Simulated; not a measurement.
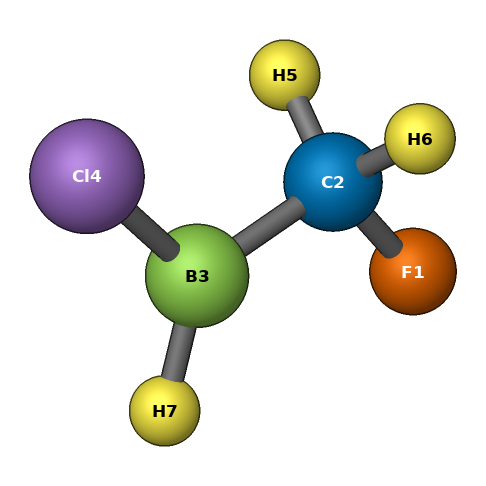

The questions are on Mulliken charges. The geometry was computed by an optimisation with PBE0-D4/def2-TZVP. No frequency run is at hand to confirm it as a minimum. Method: RKS PBE0-D4/def2-TZVP.

Which atom carries the highest charge (most positive or least negative)?

Answer. H5, H6 (0.13 e).

And the lowest?

Answer. F1 (−0.23 e).

Give the Mulliken charges atom by atom.

```tsv
atom	value (e)
F1	−0.23
C2	0.00
B3	0.05
Cl4	−0.12
H5	0.13
H6	0.13
H7	0.05
```

Mulliken values depend strongly on the basis set and can even reverse the polarity of a bond.

The PBE0-D4/def2-TZVP run behind this (7 atoms in its input) took 18 s on 2 threads of Arm Neoverse V2. The host was shared with other jobs. The program was a development build.
